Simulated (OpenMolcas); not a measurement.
## Run report: ZnHCl, single-point calculation (part 2 of 2)

Continued. System: ZnHCl, SMILES [Cl][ZnH]. Method: CASPT2/def2-TZVP (OpenMolcas 26.06). The geometry comes from this level: PBE0-D4/def2-TZVP.

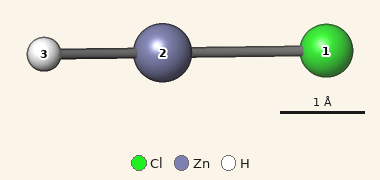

The structure (ball-and-stick view, seen at a tilt; atoms are numbered from 1 in the order of the input). Sticks mark near contacts.

**The program's output, continued**
```
         15   -1.0154    2.0000
                 3 CL1    3s     (-0.4327)   4 CL1    *s     ( 0.5763)   5 CL1    *s     ( 0.4122)   9 CL1    *px    (-0.1510)
                42 ZN2    *s     ( 0.1093)
         16   -0.8482    2.0000
                59 ZN2    3d2-   (-0.2278)  60 ZN2    *d2-   (-0.1450)  67 ZN2    3d0    ( 0.4481)  68 ZN2    *d0    ( 0.2853)
                69 ZN2    *d0    ( 0.1449)  71 ZN2    3d1+   (-0.2393)  72 ZN2    *d1+   (-0.1523)  75 ZN2    3d2+   ( 0.2992)
                76 ZN2    *d2+   ( 0.1905)
         17   -0.8482    2.0000
                59 ZN2    3d2-   ( 0.2212)  60 ZN2    *d2-   ( 0.1408)  63 ZN2    3d1-   (-0.5435)  64 ZN2    *d1-   (-0.3460)
                65 ZN2    *d1-   (-0.1757)  71 ZN2    3d1+   (-0.1818)  72 ZN2    *d1+   (-0.1158)  75 ZN2    3d2+   ( 0.1601)
                76 ZN2    *d2+   ( 0.1019)
         18   -0.8455    2.0000
                59 ZN2    3d2-   (-0.1235)  63 ZN2    3d1-   (-0.2538)  64 ZN2    *d1-   (-0.1610)  67 ZN2    3d0    ( 0.3510)
                68 ZN2    *d0    ( 0.2227)  69 ZN2    *d0    ( 0.1149)  71 ZN2    3d1+   ( 0.2598)  72 ZN2    *d1+   ( 0.1648)
                75 ZN2    3d2+   (-0.3594)  76 ZN2    *d2+   (-0.2280)  77 ZN2    *d2+   (-0.1177)
         19   -0.8455    2.0000
                59 ZN2    3d2-   ( 0.4541)  60 ZN2    *d2-   ( 0.2881)  61 ZN2    *d2-   ( 0.1487)  63 ZN2    3d1-   ( 0.1371)
                67 ZN2    3d0    ( 0.2394)  68 ZN2    *d0    ( 0.1519)  71 ZN2    3d1+   ( 0.2863)  72 ZN2    *d1+   ( 0.1816)
                75 ZN2    3d2+   ( 0.1879)  76 ZN2    *d2+   ( 0.1192)
         20   -0.8128    2.0000
                 3 CL1    3s     (-0.1184)   4 CL1    *s     ( 0.1565)   5 CL1    *s     ( 0.1185)  42 ZN2    *s     ( 0.1448)
                59 ZN2    3d2-   ( 0.2690)  60 ZN2    *d2-   ( 0.1705)  63 ZN2    3d1-   ( 0.1357)  67 ZN2    3d0    ( 0.1355)
                71 ZN2    3d1+   (-0.3855)  72 ZN2    *d1+   (-0.2443)  73 ZN2    *d1+   (-0.1276)  75 ZN2    3d2+   (-0.3345)
                76 ZN2    *d2+   (-0.2121)  77 ZN2    *d2+   (-0.1108)
         21   -0.4441    2.0000
                 9 CL1    *px    (-0.1587)  10 CL1    *px    (-0.1098)  11 CL1    2py    ( 0.1840)  13 CL1    *py    (-0.2311)
                14 CL1    *py    (-0.5026)  15 CL1    *py    (-0.3475)
         22   -0.4441    2.0000
                 8 CL1    *px    (-0.1038)   9 CL1    *px    (-0.2258)  10 CL1    *px    (-0.1561)  16 CL1    2pz    (-0.1742)
                18 CL1    *pz    ( 0.2187)  19 CL1    *pz    ( 0.4756)  20 CL1    *pz    ( 0.3289)
         23   -0.4588    1.9727
                 9 CL1    *px    (-0.1079)  40 ZN2    3s     ( 0.1030)  41 ZN2    4s     ( 0.1339)  42 ZN2    *s     (-0.3187)
                43 ZN2    *s     (-0.1347)  45 ZN2    3px    (-0.1047)  47 ZN2    *px    ( 0.1905)  86 H3     1s     (-0.1778)
                87 H3     *s     (-0.3096)  88 H3     *s     (-0.1825)
         24   -0.5588    1.9882
                 3 CL1    3s     ( 0.2129)   4 CL1    *s     (-0.3167)   5 CL1    *s     (-0.2544)   6 CL1    2px    ( 0.1278)
                 8 CL1    *px    (-0.1749)   9 CL1    *px    (-0.3812)  10 CL1    *px    (-0.2179)  14 CL1    *py    ( 0.1325)
                19 CL1    *pz    (-0.1922)  20 CL1    *pz    (-0.1099)  41 ZN2    4s     (-0.1102)  42 ZN2    *s     ( 0.2663)

         25    0.3872    0.0283
                 9 CL1    *px    (-0.1537)  40 ZN2    3s     ( 0.1375)  41 ZN2    4s     ( 0.2340)  42 ZN2    *s     (-0.7564)
                43 ZN2    *s     (-0.2334)  47 ZN2    *px    ( 0.3560)  52 ZN2    *py    (-0.1251)  57 ZN2    *pz    ( 0.1796)
                86 H3     1s     ( 0.3998)  87 H3     *s     ( 0.8599)  88 H3     *s     (-0.1371)
         26    0.6808    0.0108
                 4 CL1    *s     ( 0.1542)   5 CL1    *s     (-0.2142)   8 CL1    *px    ( 0.2497)   9 CL1    *px    ( 0.2815)
                10 CL1    *px    (-0.2955)  15 CL1    *py    ( 0.1028)  18 CL1    *pz    ( 0.1259)  19 CL1    *pz    ( 0.1420)
                20 CL1    *pz    (-0.1490)  21 CL1    *d2-   (-0.2171)  22 CL1    *d2-   (-0.1556)  23 CL1    *d1-   (-0.1095)
                25 CL1    *d0    (-0.1103)  27 CL1    *d1+   ( 0.3144)  28 CL1    *d1+   ( 0.2254)  29 CL1    *d2+   ( 0.2739)
                30 CL1    *d2+   ( 0.1964)  43 ZN2    *s     (-0.1887)  45 ZN2    3px    (-0.1264)  47 ZN2    *px    ( 0.3643)
                52 ZN2    *py    (-0.1288)  57 ZN2    *pz    ( 0.1839)  86 H3     1s     ( 0.1533)  87 H3     *s     ( 0.3249)
                88 H3     *s     (-0.1363)
         27    0.0611    0.0000
                10 CL1    *px    (-0.1143)  20 CL1    *pz    ( 0.2419)  48 ZN2    *px    ( 0.4048)  57 ZN2    *pz    (-0.1513)
                58 ZN2    *pz    (-0.8570)
         28    0.0611    0.0000
                15 CL1    *py    (-0.2551)  48 ZN2    *px    ( 0.2905)  52 ZN2    *py    ( 0.1594)  53 ZN2    *py    ( 0.9040)

         29    0.1382    0.0000
                 3 CL1    3s     ( 0.1044)   5 CL1    *s     (-0.5876)  42 ZN2    *s     ( 0.1318)  43 ZN2    *s     (-0.5238)
                47 ZN2    *px    (-0.1373)  48 ZN2    *px    ( 1.5884)  53 ZN2    *py    (-0.5592)  58 ZN2    *pz    ( 0.8015)
                62 ZN2    *d2-   ( 0.1114)  74 ZN2    *d1+   (-0.1597)  78 ZN2    *d2+   (-0.1386)  88 H3     *s     ( 1.1800)

--

      Von Neumann Entropy (Root   1) =  0.15568

      Mulliken population analysis for root number:  1
      -----------------------------------------------

++    Molecular charges:
      ------------------

      Mulliken charges per centre and basis function type
      ---------------------------------------------------

                CL1     ZN2     H3
      1s       2.0118  1.9997  0.2292
      2s       0.4458  2.0004  0.0000
      2px      1.3923  1.9960  0.0000
      2pz      1.3958  1.9959  0.0000
      2py      1.3964  1.9959  0.0000
      3s       1.5167  1.1827  0.0000
      3px      0.5654  1.6019  0.0000
      3pz      0.5631  1.5898  0.0000
      3py      0.5627  1.5877  0.0000
      4s       0.0000  0.7961  0.0000
      3d2+     0.0000  1.0898  0.0000
      3d1+     0.0000  1.0875  0.0000
      3d0      0.0000  1.0957  0.0000
      3d1-     0.0000  1.0954  0.0000
      3d2-     0.0000  1.0924  0.0000
      *s       1.9601  0.8660  0.8665
      *px      1.7713  0.7357  0.0038
      *pz      1.9172  0.5364  0.0013
      *py      1.9428  0.5014  0.0009
      *d2+     0.0075  0.9194  0.0000
      *d1+     0.0091  0.9215  0.0000
      *d0      0.0030  0.9129  0.0000
      *d1-     0.0019  0.9086  0.0000
      *d2-     0.0061  0.9189  0.0000
      *f3+     0.0002  0.0000  0.0000
      *f2+     0.0003  0.0000  0.0000
      *f1+     0.0002  0.0000  0.0000
      *f0      0.0002  0.0000  0.0000
      *f1-     0.0000  0.0000  0.0000
      *f2-     0.0003  0.0000  0.0000
      *f3-     0.0003  0.0000  0.0000
      Total   17.4708 29.4276  1.1017

      N-E     -0.4708  0.5724 -0.1017

      Total electronic charge=   48.000000

      Total            charge=   -0.000000
--

      Expectation values of various properties for root number:  1
      -----------------------------------------------------------

++    Molecular properties:
      ---------------------

      Charge (e):
                      =   -0.0000
      Dipole Moment (debye):
      Origin of the operator (angstrom)=    0.4447   -0.1795    0.2219
                   X= -1.6509E+00               Y=  5.7953E-01               Z= -8.3311E-01           Total=  1.9379E+00
      Quadrupole Moment (debye*angstrom):
      Origin of the operator (angstrom)=    0.4447   -0.1795    0.2219
                  XX= -3.1954E+01              XY=  1.9540E+00              XZ= -2.8009E+00              YY= -2.7091E+01
                  YZ=  9.8600E-01              ZZ= -2.7817E+01
      In traceless form (debye*angstrom)
                  XX= -4.5001E+00              XY=  2.9310E+00              XZ= -4.2014E+00              YY=  2.7942E+00
                  YZ=  1.4790E+00              ZZ=  1.7059E+00
--

      Average orbitals are written to the RASORB file
      Natural orbitals for root   1 are written to the RASORB.1 file
      Spin density orbitals for root   1 are written to the SPDORB.1 file

--- Stop Module: rasscf /rc=_RC_ALL_IS_WELL_ ---
--- Module rasscf spent 2 seconds ---

--- Start Module: caspt2 ---

                                              &CASPT2

                       available to each process: 1.9 GB of memory, 1 thread

++    Wave function specifications:
      -----------------------------

      Number of closed shell electrons          22
      Number of electrons in active shells       4
      Max number of holes in RAS1 space          0
      Max number of electrons in RAS3 space      0
      Number of inactive orbitals               11
      Number of active orbitals                  4
      Number of secondary orbitals              65
      Spin quantum number                      0.0
      State symmetry                             1
      Number of CSFs                            20
      Number of CASSCF root(s) available         1
      CASPT2 state passed to geometry opt.       1
      A file JOBMIX will be created
      This is a CASSCF or RASSCF reference function
--

++    Orbital specifications:
      -----------------------

      Symmetry species                           1
                                                 a
      Frozen orbitals                           11
      Inactive orbitals                         11
      Active orbitals                            4
      Secondary orbitals                        65
      Deleted orbitals                           0
      Number of basis functions                 91
--

++    CASPT2 specifications:
      ----------------------

      Type of calculation                        SS-CASPT2
      Fock operator                              state-specific
      IPEA shift                                 0.25
      Real shift                                 0.00
      Imaginary shift                            0.00
      The input orbitals will be transformed to quasi-canonical
--

--------------------------------------------------------------------------------
 Estimated memory requirements:
  POLY3 :                   250840
  RHS:                      558740
  SIGMA :                   627520
  PRPCTL:                        0
 Available workspace:    232483931

++ CASPT2 computation for group   1

********************************************************************************
 Multi-State initialization phase begins for group   1
--------------------------------------------------------------------------------
********************************************************************************
 Compute H0 matrices for state    1
--------------------------------------------------------------------------------
--------------------------------------------------------------------------------
 H0 matrices have been computed.

********************************************************************************
  CASPT2 EQUATION SOLUTION
--------------------------------------------------------------------------------

  Total nr of CASPT2 parameters:
   Before reduction:      535994
   After  reduction:      531935

 Variance of |WF0>:       6.7048591798

 The contributions to the second order correlation energy in atomic units.
-----------------------------------------------------------------------------------------------------------------------------
  IT.      VJTU        VJTI        ATVX        AIVX        VJAI        BVAT        BJAT        BJAI        TOTAL       RNORM
-----------------------------------------------------------------------------------------------------------------------------
   1    -0.000157   -0.001281   -0.000459   -0.024134   -0.028959   -0.023859   -0.071915   -0.627770   -0.778534    0.014234
   2    -0.000167   -0.001365   -0.000478   -0.024902   -0.029368   -0.024041   -0.072187   -0.628079   -0.780587    0.002598
   3    -0.000168   -0.001365   -0.000480   -0.024908   -0.029353   -0.024041   -0.072177   -0.628041   -0.780533    0.000538
   4    -0.000168   -0.001368   -0.000480   -0.024897   -0.029338   -0.024034   -0.072164   -0.628028   -0.780477    0.000110
   5    -0.000168   -0.001368   -0.000480   -0.024897   -0.029338   -0.024034   -0.072164   -0.628030   -0.780480    0.000023
   6    -0.000168   -0.001368   -0.000480   -0.024897   -0.029339   -0.024035   -0.072165   -0.628030   -0.780482    0.000005
   7    -0.000168   -0.001368   -0.000480   -0.024897   -0.029339   -0.024035   -0.072165   -0.628030   -0.780482    0.000001
-----------------------------------------------------------------------------------------------------------------------------

  FINAL CASPT2 RESULT:

      Reference energy:       -2237.9689044970
      E2 (Non-variational):      -0.7804815060
      E2 (Variational):          -0.7804815121
      Total energy:           -2238.7493860091
      Residual norm:              0.0000002040
      Reference weight:           0.86855

      Contributions to the CASPT2 correlation energy
      Active & Virtual Only:         -0.0245147889
      One Inactive Excited:          -0.0972303073
      Two Inactive Excited:          -0.6587364098

++ Denominators, etc.
--------------------------------------------------------------------------------------------------------------
 Report on small energy denominators, large coefficients, and large energy contributions.
CASE  SYMM ACTIVE-MIX  NON-ACTIVE INDICES          DENOMINATOR     RHS VALUE       COEFFICIENT     CONTRIBUTION
AIVX     1  Mu1.0008  In1.022 Se1.045               2.47200838      0.08367403     -0.03463714     -0.00289823
AIVX     1  Mu1.0008  In1.021 Se1.046               2.47201089      0.08367269     -0.03463653     -0.00289813
VJAIP    1  Mu1.0002  Se1.042 In1.022 In1.021       2.24613151      0.05589633     -0.02553802     -0.00142748
BJAIP    1  Se1.040 In1.021 Se1.040 In1.021         1.99026684      0.04982059     -0.02503212     -0.00124712
BJAIP    1  Se1.041 In1.021 Se1.041 In1.021         2.24541473      0.07217835     -0.03214523     -0.00232019
BJAIP    1  Se1.042 In1.021 Se1.042 In1.021         2.24541473      0.07217959     -0.03214534     -0.00232024
BJAIP    1  Se1.039 In1.022 Se1.039 In1.022         1.99026597      0.04982089     -0.02503228     -0.00124713
BJAIP    1  Se1.041 In1.022 Se1.041 In1.022         2.24541388      0.07218133     -0.03214567     -0.00232032
BJAIP    1  Se1.042 In1.022 Se1.042 In1.022         2.24541388      0.07218010     -0.03214556     -0.00232027
BJAIM    1  Se1.048 In1.016 Se1.048 In1.017         4.47721108     -0.13009860      0.02905795     -0.00378040
BJAIM    1  Se1.081 In1.016 Se1.081 In1.017        15.72269605      0.37828494     -0.02405980     -0.00910146
BJAIM    1  Se1.039 In1.021 Se1.039 In1.022         1.99026640     -0.05767371      0.02897789     -0.00167126
BJAIM    1  Se1.041 In1.021 Se1.041 In1.022         2.24541431     -0.14141264      0.06297843     -0.00890595
--

   (Skipping property calculation,
    use PROP keyword to activate)
--

  Total CASPT2 energies:
::    CASPT2 Root  1     Total energy:  -2238.74938601

  A NEW JOBIPH FILE NAMED 'JOBMIX' IS PREPARED.
********************************************************************************
--- Stop Module: caspt2 /rc=_RC_ALL_IS_WELL_ ---
--- Module caspt2 spent 1 second ---

.##################.
.# Happy landing! #.
.##################.

    Timing: Wall=6.22 User=5.51 System=0.70
```

This output came from the following input.

**Input**
```
* ClHZn CASPT2

&GATEWAY
 Coord
 coord.xyz
 Basis
 def2-TZVP
 Group
 NoSym
 RICD

&SEWARD

&RASSCF
 FileOrb
 $CurrDir/step2.RasOrb
 Spin
 1
 Nactel
 4 0 0
 Inactive
 22
 Ras2
 4
 OrbListing
 NoCore
 OrbAppear
 Compact
 PRWF
 0.2

&CASPT2
```

**File coord.xyz**
```
3

Cl     1.621600    -0.593300     0.815700
Zn    -0.168900     0.036300    -0.087800
H     -1.463600     0.492300    -0.741100
```

Launched with:
```bash
export MOLCAS_MEM=1860
pymolcas step8.input > step8.log
```

**Results in brief**

| quantity | value |
| --- | --- |
| outcome | converged |
| total energy | −2238.749386 hartree |
| CASSCF energy | −2237.968905 hartree |
| basis functions | 91 |
| hardware | 1 thread of Arm Neoverse V1, 24 GiB of memory available, shared host |
| wall time | 6.6 s |
| peak memory | 0.083 GiB |

**Notes**

Settings noted for this run: prwf set to 0.2 (from default).
